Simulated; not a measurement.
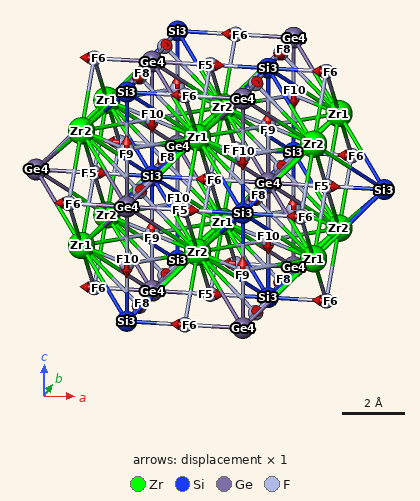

This is a relaxation of crystalline Zr$_{2}$SiGeF$_{6}$ (a generated structure, set up in Fm-3m) (coarse preliminary run). The starting structure is drawn; red arrows show the displacements (the part carried along by the change of the cell is left out), at their true length.

Style: ball-and-stick. Shown: the atoms within 5.8 Å of the atom that moves most (axes of the conventional cell (4 times the calculation's cell)), slightly off an axis. Lengths and directions refer to the drawn axes.

Computed with DFT PBE, scalar-relativistic, plane waves, PAW. Settings: plane-wave cutoff 420 eV; k-point mesh 4 × 4 × 4; occupations gaussian; smearing width 0.1 eV; no spin polarisation; cell and atoms relaxed; force threshold 0.04 eV/Å; at most 70 steps.

> Describe the change and its energy.

The energy falls by 8.893 eV per cell of the calculation in 12 accepted moves (15 points after the start). The largest force component goes from 1.7 to 0.00046 eV/Å. The pressure goes from 48.25 to 0.10 GPa. The SCF was repeated 3 times at an unchanged geometry on a basis and grid sized afresh for the cell, which shifted the energy by 0.687 eV per cell of the calculation at most. The largest moves relative to the cell, 0.49 Å, are those of F atoms. Zr and Si and Ge stay in place. The volume changes by +46.8 %, with a = b = c 7.671 → 8.718 Å (+13.6 %). Near-neighbour distances that change, for instance: F–Ge 1.918 → 2.671 Å, Si–Zr 3.322 → 3.775 Å, Ge–Zr 3.322 → 3.775 Å, F–Zr 2.712 → 3.121 Å. The space group stays Fm-3m (No. 225). The run took 66 s on 1 thread of Arm Neoverse V2, with other jobs on the host, peak memory 0.47 GiB.
